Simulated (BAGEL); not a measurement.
# One shape, several levels: triplet CH3AlF2Si

Aim: a comparison of 5 runs (UHF/3-21G, ROHF/6-31G*, UHF/6-31G*, ROHF/cc-pVDZ, UHF/cc-pVDZ) of triplet CH3AlF2Si. 

The results are computed with BAGEL 1.2.2.

### Step 1. Starting point

CH3AlF2Si: 8 atoms, total charge 0, spin state triplet. As SMILES of the parent species, `F[Si]1(F)[CH2][AlH]1`. Geometry: relaxed at PBE0-D4/def2-TZVP. That shape belongs to the parent species and isn't relaxed for this state.

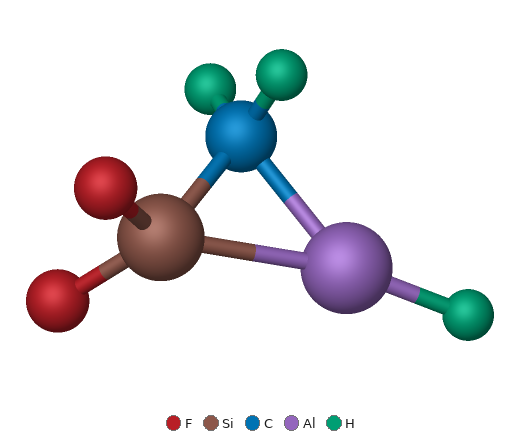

Viewed from a chosen angle; fluorine red, silicon brown, carbon blue, aluminium purple, hydrogen teal.

### Step 2. The energy at UHF/3-21G (density fitting with qzvpp-jkfit) (run 1)

The input, input.json:

```json
{ "bagel": [

{
  "title": "molecule",
  "basis": "3-21g",
  "df_basis": "qzvpp-jkfit",
  "angstrom": "true",
  "geometry": [
    { "atom": "F", "xyz": [       0.512500,      -1.279800,       1.912900 ] },
    { "atom": "Si", "xyz": [       0.620800,      -0.879800,       0.370200 ] },
    { "atom": "F", "xyz": [       2.073100,      -1.353900,      -0.084200 ] },
    { "atom": "C", "xyz": [       0.133000,       0.880900,       0.041800 ] },
    { "atom": "Al", "xyz": [      -1.330300,      -0.222700,      -0.713100 ] },
    { "atom": "H", "xyz": [       0.193300,       1.739000,       0.710900 ] },
    { "atom": "H", "xyz": [       0.645500,       1.128500,      -0.911200 ] },
    { "atom": "H", "xyz": [      -2.755800,      -0.069300,      -1.383200 ] }
  ]
},

{
  "title": "uhf",
  "nopen": 2
},

{
  "title": "print",
  "file": "orbitals.molden",
  "orbitals": "true"
}

]}
```

Started as:

```
$ BAGEL_NUM_THREADS=1 BAGEL input.json > input.out
```

The log of the run:

```text
* using 1 threads per process

  ===============================================================
  ===============================================================

  *** Geometry ***

  { "atom" : "F", "xyz" : [      0.968485,     -2.418471,      3.614857 ] },
  { "atom" : "Si", "xyz" : [      1.173142,     -1.662581,      0.699577 ] },
  { "atom" : "F", "xyz" : [      3.917591,     -2.558500,     -0.159115 ] },
  { "atom" : "C", "xyz" : [      0.251334,      1.664660,      0.078991 ] },
  { "atom" : "Al", "xyz" : [     -2.513903,     -0.420842,     -1.347564 ] },
  { "atom" : "H", "xyz" : [      0.365284,      3.286234,      1.343406 ] },
  { "atom" : "H", "xyz" : [      1.219818,      2.132556,     -1.721918 ] },
  { "atom" : "H", "xyz" : [     -5.207707,     -0.130958,     -2.613869 ] },

  Number of auxiliary basis functions:      539

  Since a DF basis is specified, we compute 2- and 3-index integrals:
    o Being stored without compression. Storage requirement is 0.015 GB

  Number of basis functions:       59
  Number of electrons      :       54

    * METHOD: MOLECULE                             0.17

  *** Open-shell HF ***

  === Nuclear Repulsion ===
   273.7651703388

      * DIIS with orbital gradients will be used.

  === UHF iteration (3-21g) ===
      0       -764.96726453          0.04714106           0.10
      1       -765.11065977          0.02683639           0.10
      2       -765.14537483          0.01504682           0.09
      3       -765.15973492          0.00110911           0.09
      4       -765.16069807          0.00053946           0.09
      5       -765.16099540          0.00029006           0.09
      6       -765.16130911          0.00018308           0.09
      7       -765.16147588          0.00010525           0.10
      8       -765.16151498          0.00005689           0.10
      9       -765.16151935          0.00003444           0.09
     10       -765.16152230          0.00001841           0.10
     11       -765.16152450          0.00000847           0.09
     12       -765.16152499          0.00000553           0.09
     13       -765.16152522          0.00000401           0.09
     14       -765.16152530          0.00000296           0.09
     15       -765.16152533          0.00000224           0.09
     16       -765.16152535          0.00000179           0.09
     17       -765.16152536          0.00000121           0.09
     18       -765.16152537          0.00000082           0.09
     19       -765.16152537          0.00000052           0.10
     20       -765.16152537          0.00000032           0.09
     21       -765.16152537          0.00000019           0.09
     22       -765.16152537          0.00000012           0.10
     23       -765.16152537          0.00000009           0.10
     24       -765.16152537          0.00000007           0.09
     25       -765.16152537          0.00000006           0.10
     26       -765.16152537          0.00000005           0.09
     27       -765.16152537          0.00000003           0.09
     28       -765.16152537          0.00000003           0.09
     29       -765.16152537          0.00000002           0.09
     30       -765.16152537          0.00000001           0.09
     31       -765.16152537          0.00000001           0.10
    * SCF iteration converged.

    * S^2 (UHF) is 2.0262

    * Permanent dipole moment:
           (   -0.064947,     0.073176,     0.247539) a.u.

    * METHOD: UHF                                  3.11

    * METHOD: PRINT                                0.00

  ===============================================================
```

Run time: 3.6 s. Hardware: 1 thread of Intel Xeon 6975P-C (Granite Rapids), shared host; peak memory 0.11 GiB.

### Step 3. The energy at ROHF/6-31G(d) (density fitting with qzvpp-jkfit, spherical functions) (run 2)

The input, hf.json:

```json
{ "bagel": [

{
  "title": "molecule",
  "basis": "6-31gs.json",
  "df_basis": "qzvpp-jkfit",
  "angstrom": "true",
  "geometry": [
    { "atom": "F", "xyz": [       0.512500,      -1.279800,       1.912900 ] },
    { "atom": "Si", "xyz": [       0.620800,      -0.879800,       0.370200 ] },
    { "atom": "F", "xyz": [       2.073100,      -1.353900,      -0.084200 ] },
    { "atom": "C", "xyz": [       0.133000,       0.880900,       0.041800 ] },
    { "atom": "Al", "xyz": [      -1.330300,      -0.222700,      -0.713100 ] },
    { "atom": "H", "xyz": [       0.193300,       1.739000,       0.710900 ] },
    { "atom": "H", "xyz": [       0.645500,       1.128500,      -0.911200 ] },
    { "atom": "H", "xyz": [      -2.755800,      -0.069300,      -1.383200 ] }
  ]
},

{
  "title": "rohf",
  "nopen": 2
},

{
  "title": "print",
  "file": "orbitals.molden",
  "orbitals": "true"
}

]}
```

The basis set 6-31G* is read from a file made from the Basis Set Exchange's data (not shown).

Started as:

```
$ BAGEL_NUM_THREADS=1 BAGEL hf.json > hf.out
```

The log of the run:

```text
* using 1 threads per process

  ===============================================================
  ===============================================================

  *** Geometry ***

  { "atom" : "F", "xyz" : [      0.968485,     -2.418471,      3.614857 ] },
  { "atom" : "Si", "xyz" : [      1.173142,     -1.662581,      0.699577 ] },
  { "atom" : "F", "xyz" : [      3.917591,     -2.558500,     -0.159115 ] },
  { "atom" : "C", "xyz" : [      0.251334,      1.664660,      0.078991 ] },
  { "atom" : "Al", "xyz" : [     -2.513903,     -0.420842,     -1.347564 ] },
  { "atom" : "H", "xyz" : [      0.365284,      3.286234,      1.343406 ] },
  { "atom" : "H", "xyz" : [      1.219818,      2.132556,     -1.721918 ] },
  { "atom" : "H", "xyz" : [     -5.207707,     -0.130958,     -2.613869 ] },

  Number of auxiliary basis functions:      539

  Since a DF basis is specified, we compute 2- and 3-index integrals:
    o Being stored without compression. Storage requirement is 0.030 GB

  Number of basis functions:       84
  Number of electrons      :       54

    * METHOD: MOLECULE                             0.23

  *** Open-shell HF ***

  === Nuclear Repulsion ===
   273.7651703388

      * DIIS with orbital gradients will be used.

  === ROHF iteration (6-31gs.json) ===
      0       -769.01525081          0.04060512           0.15
      1       -769.19031962          0.02563283           0.15
      2       -769.24725964          0.01542944           0.14
      3       -769.27894752          0.00125594           0.15
      4       -769.27980502          0.00055303           0.14
      5       -769.27998129          0.00025131           0.14
      6       -769.28005842          0.00011038           0.14
      7       -769.28008616          0.00006704           0.15
      8       -769.28009873          0.00005103           0.15
      9       -769.28010860          0.00004247           0.15
     10       -769.28011830          0.00003380           0.14
     11       -769.28012510          0.00002630           0.15
     12       -769.28012923          0.00001763           0.14
     13       -769.28013147          0.00001067           0.15
     14       -769.28013265          0.00000568           0.14
     15       -769.28013350          0.00000299           0.15
     16       -769.28013384          0.00000176           0.14
     17       -769.28013391          0.00000122           0.14
     18       -769.28013393          0.00000098           0.14
     19       -769.28013393          0.00000082           0.14
     20       -769.28013392          0.00000072           0.14
     21       -769.28013391          0.00000063           0.14
     22       -769.28013389          0.00000049           0.14
     23       -769.28013389          0.00000036           0.14
     24       -769.28013390          0.00000023           0.14
     25       -769.28013392          0.00000014           0.14
     26       -769.28013394          0.00000009           0.14
     27       -769.28013395          0.00000006           0.15
     28       -769.28013395          0.00000005           0.14
     29       -769.28013395          0.00000004           0.14
     30       -769.28013395          0.00000003           0.15
     31       -769.28013394          0.00000003           0.14
     32       -769.28013394          0.00000003           0.14
     33       -769.28013394          0.00000002           0.14
     34       -769.28013394          0.00000001           0.14
     35       -769.28013394          0.00000001           0.14
    * SCF iteration converged.

    * S^2 (ROHF) is 2.0000

    * Permanent dipole moment:
           (   -0.061649,     0.070937,     0.174213) a.u.

    * METHOD: ROHF                                 5.35

    * METHOD: PRINT                                0.01

  ===============================================================
```

Run time: 6 s. Hardware: 1 thread of Intel Xeon 6975P-C (Granite Rapids), shared host; peak memory 0.14 GiB.

Runs 3 to 4 aren't shown in full; the table further down has their settings and results.

### Step 4. The energy at UHF/cc-pVDZ (density fitting with qzvpp-jkfit) (run 5)

The input, calc.json:

```json
{ "bagel": [

{
  "title": "molecule",
  "basis": "cc-pvdz.json",
  "df_basis": "qzvpp-jkfit",
  "angstrom": true,
  "geometry": [
    { "atom": "F", "xyz": [       0.512500,      -1.279800,       1.912900 ] },
    { "atom": "Si", "xyz": [       0.620800,      -0.879800,       0.370200 ] },
    { "atom": "F", "xyz": [       2.073100,      -1.353900,      -0.084200 ] },
    { "atom": "C", "xyz": [       0.133000,       0.880900,       0.041800 ] },
    { "atom": "Al", "xyz": [      -1.330300,      -0.222700,      -0.713100 ] },
    { "atom": "H", "xyz": [       0.193300,       1.739000,       0.710900 ] },
    { "atom": "H", "xyz": [       0.645500,       1.128500,      -0.911200 ] },
    { "atom": "H", "xyz": [      -2.755800,      -0.069300,      -1.383200 ] }
  ]
},

{ "title": "uhf", "nopen": 2 },

{ "title": "print", "file": "orbitals.molden", "orbitals": true }

]}
```

The basis set cc-pVDZ is read from a file made from the Basis Set Exchange's data (not shown).

Started as:

```
$ BAGEL_NUM_THREADS=1 BAGEL calc.json > calc.out
```

The log of the run:

```text
* using 1 threads per process

  ===============================================================
  ===============================================================

  *** Geometry ***

  { "atom" : "F", "xyz" : [      0.968485,     -2.418471,      3.614857 ] },
  { "atom" : "Si", "xyz" : [      1.173142,     -1.662581,      0.699577 ] },
  { "atom" : "F", "xyz" : [      3.917591,     -2.558500,     -0.159115 ] },
  { "atom" : "C", "xyz" : [      0.251334,      1.664660,      0.078991 ] },
  { "atom" : "Al", "xyz" : [     -2.513903,     -0.420842,     -1.347564 ] },
  { "atom" : "H", "xyz" : [      0.365284,      3.286234,      1.343406 ] },
  { "atom" : "H", "xyz" : [      1.219818,      2.132556,     -1.721918 ] },
  { "atom" : "H", "xyz" : [     -5.207707,     -0.130958,     -2.613869 ] },

  Number of auxiliary basis functions:      539

  Since a DF basis is specified, we compute 2- and 3-index integrals:
    o Being stored without compression. Storage requirement is 0.037 GB

  Number of basis functions:       93
  Number of electrons      :       54

    * METHOD: MOLECULE                             0.23

  *** Open-shell HF ***

  === Nuclear Repulsion ===
   273.7651703388

      * DIIS with orbital gradients will be used.

  === UHF iteration (cc-pvdz.json) ===
      0       -768.99419469          0.03040981           0.17
      1       -769.21326016          0.01944346           0.18
      2       -769.28061273          0.01087873           0.17
      3       -769.31435835          0.00144927           0.17
      4       -769.31594304          0.00065057           0.17
      5       -769.31638086          0.00027570           0.17
      6       -769.31661343          0.00016389           0.17
      7       -769.31671902          0.00009947           0.16
      8       -769.31678069          0.00006082           0.18
      9       -769.31680227          0.00003988           0.17
     10       -769.31680945          0.00002713           0.16
     11       -769.31681232          0.00001832           0.17
     12       -769.31681408          0.00001265           0.17
     13       -769.31681483          0.00000965           0.17
     14       -769.31681537          0.00000707           0.17
     15       -769.31681557          0.00000493           0.17
     16       -769.31681568          0.00000353           0.17
     17       -769.31681574          0.00000243           0.17
     18       -769.31681577          0.00000173           0.17
     19       -769.31681578          0.00000137           0.16
     20       -769.31681579          0.00000097           0.16
     21       -769.31681579          0.00000072           0.16
     22       -769.31681580          0.00000059           0.17
     23       -769.31681580          0.00000047           0.17
     24       -769.31681580          0.00000032           0.16
     25       -769.31681580          0.00000020           0.17
     26       -769.31681580          0.00000014           0.17
     27       -769.31681580          0.00000010           0.17
     28       -769.31681580          0.00000007           0.17
     29       -769.31681580          0.00000005           0.17
     30       -769.31681580          0.00000004           0.17
     31       -769.31681580          0.00000003           0.16
     32       -769.31681580          0.00000003           0.16
     33       -769.31681580          0.00000002           0.17
     34       -769.31681580          0.00000002           0.16
     35       -769.31681580          0.00000001           0.16
     36       -769.31681580          0.00000001           0.16
    * SCF iteration converged.

    * S^2 (UHF) is 2.0166

    * Permanent dipole moment:
           (    0.070379,    -0.130462,     0.332544) a.u.

    * METHOD: UHF                                  6.38

    * METHOD: PRINT                                0.01

  ===============================================================
```

Wall time 6.9 s (1 thread of Intel Xeon 6975P-C (Granite Rapids), shared host); peak memory 0.15 GiB.

### Step 5. All runs side by side

| run | level | energy (Eh) | dipole moment (D) | ⟨S²⟩ | wall time |
| --- | --- | --- | --- | --- | --- |
| 1 | UHF/3-21G (density fitting with qzvpp-jkfit) | -765.161525 | 0.68 | 2.026 | 3.6 s |
| 2 | ROHF/6-31G* (density fitting with qzvpp-jkfit, spherical functions) | -769.280134 | 0.50 | 2.000 | 6 s |
| 3 | UHF/6-31G* (density fitting with qzvpp-jkfit, spherical functions) | -769.283420 | 0.55 | 2.018 | 6.6 s |
| 4 | ROHF/cc-pVDZ (density fitting with qzvpp-jkfit) | -769.313748 | 0.95 | 2.000 | 6 s |
| 5 | UHF/cc-pVDZ (density fitting with qzvpp-jkfit) | -769.316816 | 0.93 | 2.017 | 6.9 s |

### Step 6. Results

| quantity | value |
| --- | --- |
| run 5: total energy | -769.31682 Eh |
| run 5: dipole moment | 0.93 D |
| run 5: ⟨S²⟩ | 2.017 |

**Reading.** The dipole moment (its size) runs from 0.50 D (ROHF/6-31G*) to 0.95 D (ROHF/cc-pVDZ). All runs together took 29 s, the longest 6.9 s.
